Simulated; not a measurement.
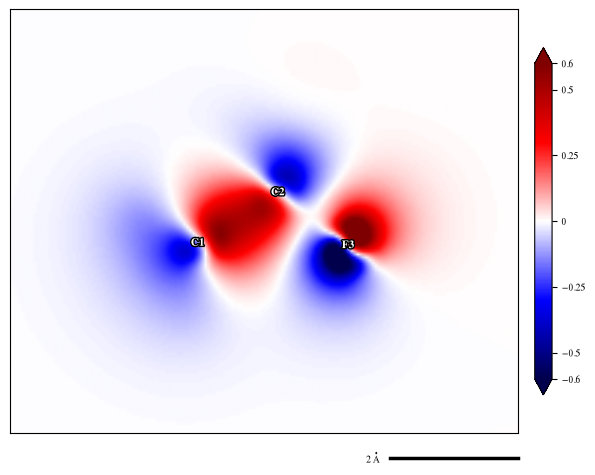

Figure. C$_{2}$H$_{3}$F$_{2}$ (SMILES [CH2]C(F)F) (doublet). The HOMO (β) on the plane of atoms C1, C2 and F3 (values in Å⁻³ᐟ²; the overall sign is arbitrary).

Geometry: PBE-D3(BJ)/def2-SVP.

Computed with isolated molecule in a Gaussian basis; Kohn-Sham density functional theory, functional PBE0.

```yaml
atoms:
  - { symbol: C, position_ang: [-2.6072, 1.3830, -1.3152] }
  - { symbol: C, position_ang: [-2.1504, 0.1283, -0.6680] }
  - { symbol: F, position_ang: [-3.1791, -0.7773, -0.5843] }
  - { symbol: F, position_ang: [-1.6839, 0.3774, 0.5985] }
  - { symbol: H, position_ang: [-3.3442, 1.3337, -2.1292] }
  - { symbol: H, position_ang: [-2.0863, 2.3256, -1.0956] }
  - { symbol: H, position_ang: [-1.3189, -0.3743, -1.2295] }
```

### What is the character of this orbital?

It lies mainly on F4 (about 25 %), F3 (about 25 %), C2 (about 20 %), C1 (about 15 %) and H7 (about 15 %). Its energy is −9.92 eV.

Cost: the run behind this (7 atoms in its input) needed 13 s of wall time on one thread of Intel Xeon at 2.5 GHz (Skylake/Cascade Lake). The host was shared, so the time is rough. The program was a development build.
